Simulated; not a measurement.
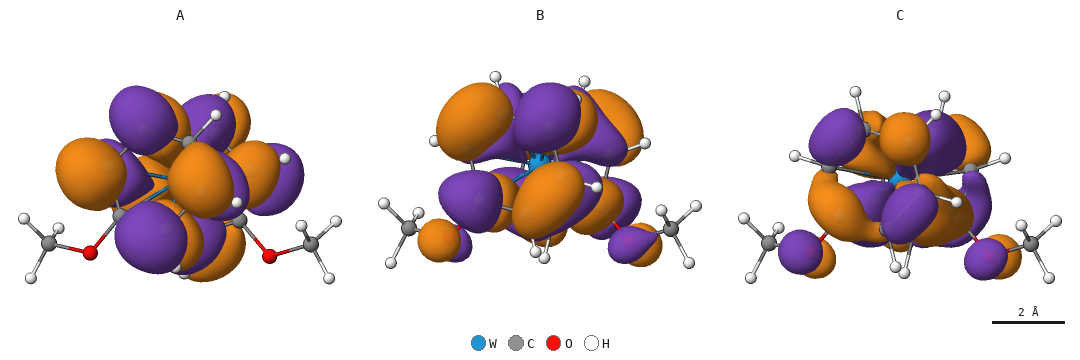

The picture shows: C14H16O2W (triplet). Three frontier orbitals at ±0.06 Å⁻³ᐟ² (orange and purple are the two phases), in no order.

Geometry: PBE-D4/def2-SVP; core potentials replace the inner electrons of W.

Theory: UKS PBE0-D4/def2-TZVP.

Input file:

```
crystal:
  periodic: [false, false, false]
  atoms:
    - {symbol: W, position_ang: [0.473996, 0.066508, 0.000919]}
    - {symbol: C, position_ang: [-0.722143, 0.912152, 1.858481]}
    - {symbol: O, position_ang: [-1.859091, 1.662948, 1.905085]}
    - {symbol: C, position_ang: [-1.748586, 3.053600, 1.669800]}
    - {symbol: C, position_ang: [-0.918825, -0.502382, 1.768641]}
    - {symbol: C, position_ang: [0.233470, -1.398318, 1.744591]}
    - {symbol: C, position_ang: [1.556505, -0.859080, 1.787180]}
    - {symbol: C, position_ang: [1.754283, 0.559803, 1.794540]}
    - {symbol: C, position_ang: [0.600152, 1.462066, 1.830913]}
    - {symbol: H, position_ang: [-2.777911, 3.457927, 1.694160]}
    - {symbol: H, position_ang: [-1.297243, 3.261809, 0.672774]}
    - {symbol: H, position_ang: [-1.145917, 3.565962, 2.452682]}
    - {symbol: H, position_ang: [-1.943178, -0.888251, 1.697223]}
    - {symbol: H, position_ang: [0.075433, -2.482940, 1.680732]}
    - {symbol: H, position_ang: [2.425178, -1.531181, 1.736422]}
    - {symbol: H, position_ang: [2.767400, 0.982561, 1.771630]}
    - {symbol: H, position_ang: [0.768376, 2.544766, 1.820048]}
    - {symbol: C, position_ang: [-0.436177, -1.074676, -1.860714]}
    - {symbol: O, position_ang: [-1.322415, -2.109349, -1.911223]}
    - {symbol: C, position_ang: [-0.834351, -3.416018, -1.674805]}
    - {symbol: C, position_ang: [-1.014890, 0.231061, -1.772375]}
    - {symbol: C, position_ang: [-0.153754, 1.409504, -1.744433]}
    - {symbol: C, position_ang: [1.266743, 1.255217, -1.781722]}
    - {symbol: C, position_ang: [1.847396, -0.054443, -1.787576]}
    - {symbol: C, position_ang: [0.986283, -1.239468, -1.827839]}
    - {symbol: H, position_ang: [-1.712556, -4.087995, -1.702856]}
    - {symbol: H, position_ang: [-0.346914, -3.492522, -0.675968]}
    - {symbol: H, position_ang: [-0.110990, -3.742307, -2.455133]}
    - {symbol: H, position_ang: [-2.106145, 0.320086, -1.705046]}
    - {symbol: H, position_ang: [-0.604422, 2.408718, -1.681755]}
    - {symbol: H, position_ang: [1.916710, 2.140401, -1.728032]}
    - {symbol: H, position_ang: [2.937641, -0.182074, -1.760601]}
    - {symbol: H, position_ang: [1.445930, -2.234071, -1.815755]}
basis:
  gaussian: {orbitals: def2-TZVP, fitting: {mean_field: def2-universal-jkfit}, initial_orbitals: start.molden}
magnetization: {spin_polarized: true, initial_magnetization: 2}
hamiltonian: {xc: pbe0, dispersion: d4}
scf: {omitted_lower_state_checks: [starts]}
output: {orbitals: {seedname: orbitals}}
```

Command:

```sh
dft run in.yaml --threads 2 --pin off --events-out ev --progress --plain --max-ram 32768MiB --backend cuda --devices 0, --max-vram 18GiB
```

Question: Which picture is the HOMO−1, the HOMO and the LUMO? All are α orbitals.

Answer: C is the HOMO−1 (α) (−5.24 eV). Its weight (Hirshfeld) is mainly on W1 (about 50 %). A is the HOMO (α) (−2.45 eV). By Hirshfeld shares it lies mainly on C5 (about 10 %), C21 (about 10 %), C25 (about 10 %), C9 (about 10 %), C6 (about 10 %) and C22 (about 10 %). B is the LUMO (α) (−0.36 eV). No atom holds more than about 15 % of it (Hirshfeld); by element the shares are C 80 %, H 10 %, O 5 % and W 5 %.

Question: What is the gap between the highest occupied and lowest empty α orbitals?

Answer: 2.09 eV between the orbital energies.

Timing: the PBE0-D4/def2-TZVP single point behind this (33 atoms in its input) took 11 s of wall time on one NVIDIA H100 GPU, with 2 threads of AMD EPYC 7R13. The host and GPU were shared, so the time is rough. The program was a development build.
